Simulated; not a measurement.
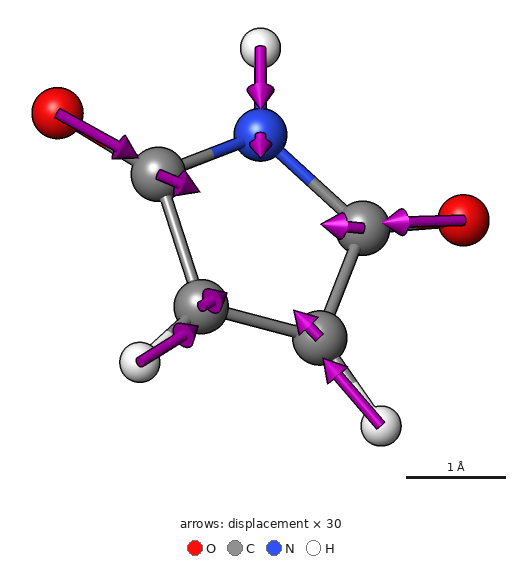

This is a relaxation of C4H3NO2. The starting structure is drawn; purple arrows show the displacements, magnified 30 times. The two geometries are superimposed by the best rigid fit.

The picture is a ball-and-stick view, seen at a tilt.

The start comes from PBE-D4/def2-SVP.

Theory: RKS PBE0-D4/def2-TZVP. (force threshold 0.005 eV/Å; at most 150 steps)

### What did the optimiser do to the structure, and how much energy did it gain?

The largest moves after the best rigid fit, 0.032 Å, are those of O atoms. By element the largest moves are O 0.032 Å, H 0.031 Å, C 0.016 Å, N 0.010 Å. Some distances before and after: C–C 1.349 → 1.328 Å, C–H 1.097 → 1.080 Å, C–N 1.402 → 1.385 Å, C–O 1.217 → 1.201 Å. After 4 geometry steps the energy has fallen by 0.074 eV. Largest force component: 1.3 eV/Å at the start, 0.0026 eV/Å at the end. The run took about 2.4 core-minutes on a shared host.
